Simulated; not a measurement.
Geometry relaxation of CH$_{5}$FOSi

- system: CH$_{5}$FOSi, SMILES CO[SiH2]F
- method: B3LYP/def2-SVP, RKS

The geometry comes from this level: PBE0-D4/def2-TZVP. Figures and captions count atoms from 1; the log counts them from 0 in places.

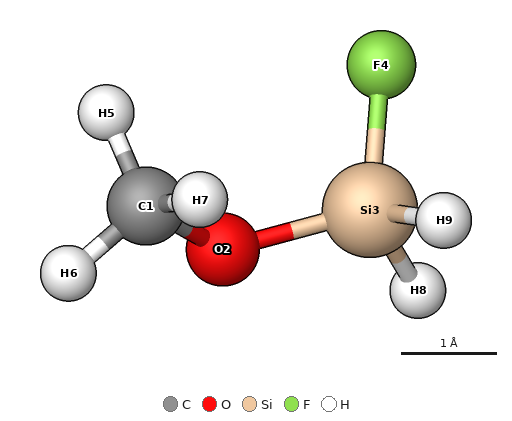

The input geometry (ball-and-stick view, seen at a tilt; atoms are numbered from 1 in the order of the input). Bond lengths as drawn: C–H 1.09 to 1.10 Å, C–O 1.41 Å, F–Si 1.60 Å, H–Si 1.47 to 1.48 Å and O–Si 1.62 Å.

**Summary**

```tsv
quantity	value
outcome	converged
total energy	−505.519409 hartree
basis functions	85
largest force	0.012 eV/Å
SCF solution under orbital rotations	stable
dipole moment	1.64 D
hardware	1 thread of Arm Neoverse N1, 24 GiB of memory available, shared host
wall time	39 s
peak memory	0.16 GiB
```

**Input**
```yaml
crystal:
  periodic: [false, false, false]
  atoms:
    - {symbol: C, position_ang: [-0.280200, 1.150700, -0.688400]}
    - {symbol: O, position_ang: [-0.743600, -0.064200, -0.138000]}
    - {symbol: Si, position_ang: [0.168900, -1.127700, 0.679900]}
    - {symbol: F, position_ang: [1.202000, -1.865200, -0.290100]}
    - {symbol: H, position_ang: [0.189600, 0.979000, -1.660800]}
    - {symbol: H, position_ang: [-1.135900, 1.813600, -0.823000]}
    - {symbol: H, position_ang: [0.443400, 1.643500, -0.029000]}
    - {symbol: H, position_ang: [-0.748200, -2.141700, 1.231900]}
    - {symbol: H, position_ang: [0.992400, -0.434200, 1.700300]}
basis:
  gaussian:
    orbitals: def2-SVP
hamiltonian:
  xc: {name: B3LYP}
relax: {}
```

Launched with:
```bash
dft run molecule.yaml --threads 1 --pin off --max-ram 3480MiB --events-out events.jsonl --progress --plain --runs-dir runs
```

**Log**
```
The last accepted step is kept in runs//last_step.txt (removed where the run ends without a failure and the disk answers)
Functional definition: B3LYP
  name "B3LYP"
  parameter a0 = 0.2
  parameter ax = 0.72
  parameter ac = 0.81
  exchange = (1 - a0 - ax)*slater_x + ax*b88_x + a0*exact_x
  correlation = (1 - ac)*vwn_rpa_c + ac*lyp_c
883 factors; integrals over basis functions are off by at most 3.3e-4 eV
mean field evaluation 1: about -13750.6880 eV, gradient 5.3e1 eV
mean field evaluation 2: about -13743.5689 eV, gradient 8.2e1 eV
mean field evaluation 4: about -13755.8114 eV, gradient 3.7e0 eV
mean field evaluation 8: about -13755.8473 eV, gradient 2.1e-2 eV
mean field -13755.84726743 eV, -505.5180630298 hartree, gradient 2.2e-5 eV, S^2 0.000000; 0 other end points of the search recorded, 0 dependent functions left out
the calculation of the forces begins
reference -13755.84749454 eV, -505.5180713760 hartree; 21, 21 occupied and 64, 64 virtual orbitals, 883 factors
relax step   1: F+E_penalty+E_count = -13755.84726743 eV  Δ(F+E_penalty+E_count) = +0.000e0 eV  max|allowed force component| = 1.013e0 eV/Å  Δτ_max = 0.0000 Å  (23 SCF iters, accepted)
these checks for a lower state are left out or cut short: starts, cluster_reference, orbital_swaps, neighbouring_geometries, increment
883 factors; integrals over basis functions are off by at most 3.2e-4 eV
mean field evaluation 16: about -13755.8619 eV, gradient 3.1e-3 eV
mean field -13755.87378330 eV, -505.5190374702 hartree, gradient 6.1e-5 eV, S^2 0.000000; 0 other end points of the search recorded, 0 dependent functions left out
the calculation of the forces begins
reference -13755.87401049 eV, -505.5190458193 hartree; 21, 21 occupied and 64, 64 virtual orbitals, 883 factors
relax step   2: F+E_penalty+E_count = -13755.87378330 eV  Δ(F+E_penalty+E_count) = -2.652e-2 eV  max|allowed force component| = 6.275e-1 eV/Å  Δτ_max = 0.0213 Å  (25 SCF iters, accepted)
these checks for a lower state are left out or cut short: starts, cluster_reference, orbital_swaps, neighbouring_geometries, increment
883 factors; integrals over basis functions are off by at most 3.2e-4 eV
mean field -13755.88321761 eV, -505.5193841746 hartree, gradient 6.4e-5 eV, S^2 0.000000; 0 other end points of the search recorded, 0 dependent functions left out
the calculation of the forces begins
reference -13755.88344462 eV, -505.5193925170 hartree; 21, 21 occupied and 64, 64 virtual orbitals, 883 factors
relax step   3: F+E_penalty+E_count = -13755.88321761 eV  Δ(F+E_penalty+E_count) = -9.434e-3 eV  max|allowed force component| = 5.428e-2 eV/Å  Δτ_max = 0.0251 Å  (25 SCF iters, accepted)
these checks for a lower state are left out or cut short: starts, cluster_reference, orbital_swaps, neighbouring_geometries, increment
883 factors; integrals over basis functions are off by at most 3.2e-4 eV
mean field -13755.88339660 eV, -505.5193907524 hartree, gradient 1.3e-5 eV, S^2 0.000000; 0 other end points of the search recorded, 0 dependent functions left out
the calculation of the forces begins
reference -13755.88362359 eV, -505.5193990940 hartree; 21, 21 occupied and 64, 64 virtual orbitals, 883 factors
relax step   4: F+E_penalty+E_count = -13755.88339660 eV  Δ(F+E_penalty+E_count) = -1.790e-4 eV  max|allowed force component| = 3.126e-2 eV/Å  Δτ_max = 0.0056 Å  (21 SCF iters, accepted)
these checks for a lower state are left out or cut short: starts, cluster_reference, orbital_swaps, neighbouring_geometries, increment
883 factors; integrals over basis functions are off by at most 3.2e-4 eV
mean field evaluation 32: about -13755.8721 eV, gradient 2.6e-3 eV
mean field -13755.88358817 eV, -505.5193977926 hartree, gradient 6.4e-5 eV, S^2 0.000000; 0 other end points of the search recorded, 0 dependent functions left out
the calculation of the forces begins
reference -13755.88381540 eV, -505.5194061429 hartree; 21, 21 occupied and 64, 64 virtual orbitals, 883 factors
relax step   5: F+E_penalty+E_count = -13755.88358817 eV  Δ(F+E_penalty+E_count) = -1.916e-4 eV  max|allowed force component| = 1.548e-2 eV/Å  Δτ_max = 0.0220 Å  (24 SCF iters, accepted)
these checks for a lower state are left out or cut short: starts, cluster_reference, orbital_swaps, neighbouring_geometries, increment
883 factors; integrals over basis functions are off by at most 3.2e-4 eV
mean field -13755.88363916 eV, -505.5193996662 hartree, gradient 1.1e-5 eV, S^2 0.000000; 0 other end points of the search recorded, 0 dependent functions left out
the calculation of the forces begins
reference -13755.88386643 eV, -505.5194080182 hartree; 21, 21 occupied and 64, 64 virtual orbitals, 883 factors
relax step   6: F+E_penalty+E_count = -13755.88363916 eV  Δ(F+E_penalty+E_count) = -5.098e-5 eV  max|allowed force component| = 5.165e-3 eV/Å  Δτ_max = 0.0082 Å  (21 SCF iters, accepted)
these checks for a lower state are left out or cut short: starts, cluster_reference, orbital_swaps, neighbouring_geometries, increment
883 factors; integrals over basis functions are off by at most 3.2e-4 eV
mean field -13755.88366672 eV, -505.5194006793 hartree, gradient 6.5e-5 eV, S^2 0.000000; 0 other end points of the search recorded, 0 dependent functions left out
the calculation of the forces begins
reference -13755.88389412 eV, -505.5194090358 hartree; 21, 21 occupied and 64, 64 virtual orbitals, 883 factors
relax step   7: F+E_penalty+E_count = -13755.88366672 eV  Δ(F+E_penalty+E_count) = -2.757e-5 eV  max|allowed force component| = 9.531e-3 eV/Å  Δτ_max = 0.0116 Å  (24 SCF iters, accepted)
```

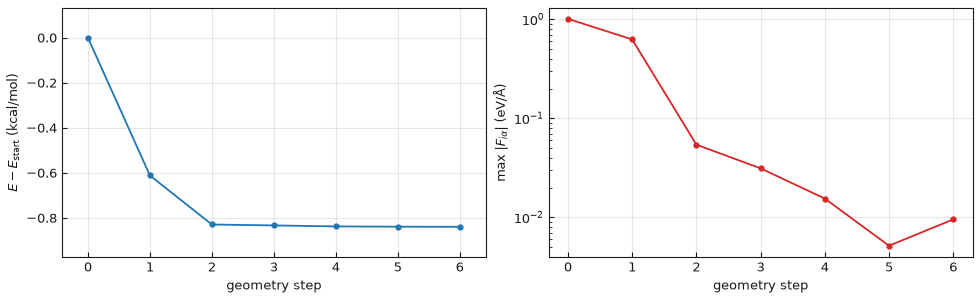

Progress of the relaxation, step by step (the first geometry is step 0 here and step 1 in the log).

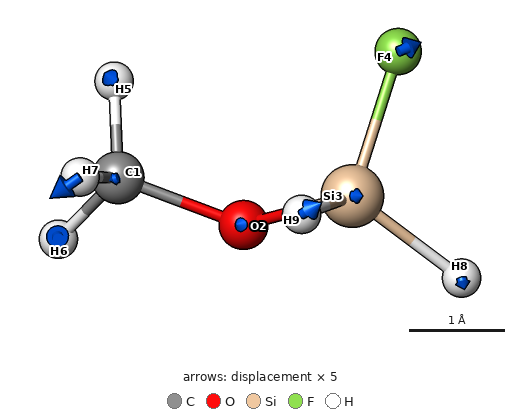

The starting structure with the displacements as blue arrows, magnified 5 times (ball-and-stick view, seen at a tilt). The two geometries are laid on each other by the best rigid fit. H7 moves most after the best rigid fit: 0.082 Å. By element the largest moves are H 0.082 Å, F 0.060 Å, Si 0.029 Å, O 0.025 Å, C 0.021 Å. Distances before and after: Si3–F4 1.598 → 1.627 Å, O2–Si3 1.623 → 1.647 Å, C1–H5 1.094 → 1.104 Å, C1–H7 1.096 → 1.106 Å. Among the angles that change: C1–O2–Si3 125.2° → 127.3°. The energy falls by 0.84 kcal/mol in 6 geometry steps. The largest force component goes from 1 to 0.0095 eV/Å. (Atoms are counted from 1 in the order of the input.)

```
883 factors; integrals over basis functions are off by at most 3.2e-4 eV
mean field -13755.88366672 eV, -505.5194006793 hartree, gradient 6.5e-5 eV, S^2 0.000000; 1 other end points of the search recorded, 0 dependent functions left out
the calculation of the forces begins
reference -13755.88389412 eV, -505.5194090358 hartree; 21, 21 occupied and 64, 64 virtual orbitals, 883 factors
Total energy: -13755.88389412 eV, -505.5194090358 hartree
Atom 0 at    -0.289038     1.169270    -0.692761 Å, force     0.003563     0.002336    -0.007418 eV/Å
Atom 1 at    -0.727998    -0.047995    -0.126308 Å, force    -0.009092    -0.000398     0.005334 eV/Å
Atom 2 at     0.178673    -1.149718     0.695953 Å, force     0.009531    -0.001793    -0.007824 eV/Å
Atom 3 at     1.197733    -1.920584    -0.311255 Å, force    -0.001257    -0.000480     0.002779 eV/Å
Atom 4 at     0.223773     0.999988    -1.655806 Å, force    -0.001009     0.001586     0.002591 eV/Å
Atom 5 at    -1.165735     1.809614    -0.876180 Å, force     0.002384    -0.002261     0.001063 eV/Å
Atom 6 at     0.401991     1.714314    -0.022591 Å, force    -0.001469    -0.000665     0.001036 eV/Å
Atom 7 at    -0.761211    -2.142622     1.257183 Å, force    -0.000159     0.002674     0.000902 eV/Å
Atom 8 at     1.030212    -0.478467     1.714564 Å, force    -0.002492    -0.000999     0.001538 eV/Å
Dipole moment:    -0.017777     0.330072     0.089250 e Å
```

**Trajectory as extended XYZ (Å, eV, eV/Å), 7 frames, from step=1 to step=7**
```
9
Properties=species:S:1:pos:R:3:forces:R:3 step=1 energy=-13755.84727
C    -0.2802    1.1507   -0.6884   -0.1749  -0.2266   0.0886
O    -0.7436   -0.0642   -0.1380   -0.4276   0.4603  -0.3600
Si    0.1689   -1.1277    0.6799   -0.2347  -0.1880   1.0127
F     1.2020   -1.8652   -0.2901    0.7033  -0.4957  -0.6757
H     0.1896    0.9790   -1.6608    0.1535   0.0067  -0.3089
H    -1.1359    1.8136   -0.8230   -0.2266   0.2575  -0.0764
H     0.4434    1.6435   -0.0290    0.2198   0.1881   0.1668
H    -0.7482   -2.1417    1.2319   -0.0517  -0.0516   0.0644
H     0.9924   -0.4342    1.7003    0.0389   0.0492   0.0884
9
Properties=species:S:1:pos:R:3:forces:R:3 step=2 energy=-13755.87378
C    -0.2843    1.1577   -0.6923   -0.0764  -0.1083   0.0397
O    -0.7410   -0.0621   -0.1386   -0.1940   0.3276  -0.2418
Si    0.1712   -1.1393    0.6848   -0.1312  -0.0658   0.6275
F     1.2105   -1.8845   -0.2934    0.3739  -0.2746  -0.3746
H     0.1909    0.9918   -1.6712    0.0443   0.0015  -0.0874
H    -1.1448    1.8250   -0.8322   -0.0717   0.0614  -0.0179
H     0.4417    1.6624   -0.0326    0.0600   0.0553   0.0473
H    -0.7500   -2.1500    1.2454   -0.0157  -0.0051  -0.0051
H     0.9942   -0.4473    1.7128    0.0107   0.0078   0.0124
9
Properties=species:S:1:pos:R:3:forces:R:3 step=3 energy=-13755.88322
C    -0.2873    1.1647   -0.6951   -0.0251  -0.0345   0.0169
O    -0.7356   -0.0565   -0.1387    0.0294   0.0536  -0.0296
Si    0.1758   -1.1466    0.6943   -0.0232  -0.0075   0.0543
F     1.2152   -1.9089   -0.2967    0.0206  -0.0072  -0.0207
H     0.1951    1.0022   -1.6747    0.0006   0.0007   0.0042
H    -1.1555    1.8256   -0.8422    0.0016  -0.0046  -0.0006
H     0.4328    1.6828   -0.0340   -0.0053  -0.0001  -0.0054
H    -0.7573   -2.1509    1.2485    0.0054   0.0139  -0.0044
H     1.0052   -0.4586    1.7214   -0.0041  -0.0142  -0.0148
9
Properties=species:S:1:pos:R:3:forces:R:3 step=4 energy=-13755.88340
C    -0.2877    1.1655   -0.6950   -0.0174  -0.0197   0.0050
O    -0.7336   -0.0555   -0.1385    0.0313   0.0154  -0.0008
Si    0.1762   -1.1474    0.6952   -0.0067  -0.0015  -0.0026
F     1.2146   -1.9114   -0.2975   -0.0065   0.0060   0.0029
H     0.1977    1.0033   -1.6732    0.0007   0.0020   0.0027
H    -1.1576    1.8235   -0.8453    0.0021  -0.0023  -0.0015
H     0.4292    1.6870   -0.0333   -0.0035   0.0001  -0.0016
H    -0.7589   -2.1488    1.2497    0.0001   0.0046  -0.0016
H     1.0084   -0.4624    1.7207    0.0000  -0.0046  -0.0025
9
Properties=species:S:1:pos:R:3:forces:R:3 step=5 energy=-13755.88359
C    -0.2889    1.1684   -0.6949    0.0018  -0.0010   0.0155
O    -0.7265   -0.0526   -0.1344    0.0074   0.0067  -0.0128
Si    0.1791   -1.1498    0.6953   -0.0097   0.0048   0.0117
F     1.2076   -1.9223   -0.3004    0.0029  -0.0002  -0.0083
H     0.2091    1.0072   -1.6668    0.0010  -0.0073   0.0002
H    -1.1643    1.8155   -0.8587   -0.0043   0.0002  -0.0019
H     0.4144    1.7026   -0.0287   -0.0012   0.0002  -0.0035
H    -0.7627   -2.1427    1.2531    0.0013  -0.0025   0.0010
H     1.0206   -0.4726    1.7184    0.0007  -0.0009  -0.0019
9
Properties=species:S:1:pos:R:3:forces:R:3 step=6 energy=-13755.88364
C    -0.2888    1.1687   -0.6939    0.0046  -0.0019  -0.0031
O    -0.7274   -0.0505   -0.1311   -0.0014  -0.0032   0.0028
Si    0.1788   -1.1496    0.6954   -0.0016   0.0007   0.0052
F     1.2037   -1.9206   -0.3055    0.0002   0.0013  -0.0007
H     0.2147    1.0030   -1.6624   -0.0006   0.0029   0.0029
H    -1.1646    1.8133   -0.8653   -0.0020   0.0020  -0.0028
H     0.4101    1.7071   -0.0266   -0.0002  -0.0003  -0.0003
H    -0.7617   -2.1430    1.2547    0.0007   0.0004  -0.0010
H     1.0235   -0.4747    1.7175    0.0005  -0.0019  -0.0030
9
Properties=species:S:1:pos:R:3:forces:R:3 step=7 energy=-13755.88367
C    -0.2890    1.1693   -0.6928    0.0036   0.0023  -0.0074
O    -0.7280   -0.0480   -0.1263   -0.0091  -0.0004   0.0053
Si    0.1787   -1.1497    0.6960    0.0095  -0.0018  -0.0078
F     1.1977   -1.9206   -0.3113   -0.0013  -0.0005   0.0028
H     0.2238    1.0000   -1.6558   -0.0010   0.0016   0.0026
H    -1.1657    1.8096   -0.8762    0.0024  -0.0023   0.0011
H     0.4020    1.7143   -0.0226   -0.0015  -0.0007   0.0010
H    -0.7612   -2.1426    1.2572   -0.0002   0.0027   0.0009
H     1.0302   -0.4785    1.7146   -0.0025  -0.0010   0.0015
```

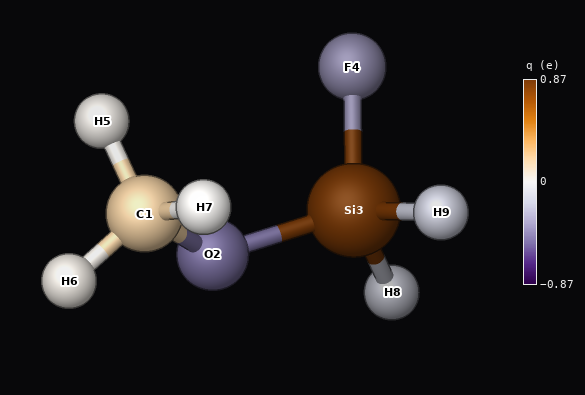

Mulliken charges, as the colour of each atom (ball-and-stick view, seen at a tilt; atoms are numbered from 1 in the order of the input). By element: C +0.19, O −0.48, Si +0.83, F −0.35 and H −0.14 to +0.03 e.
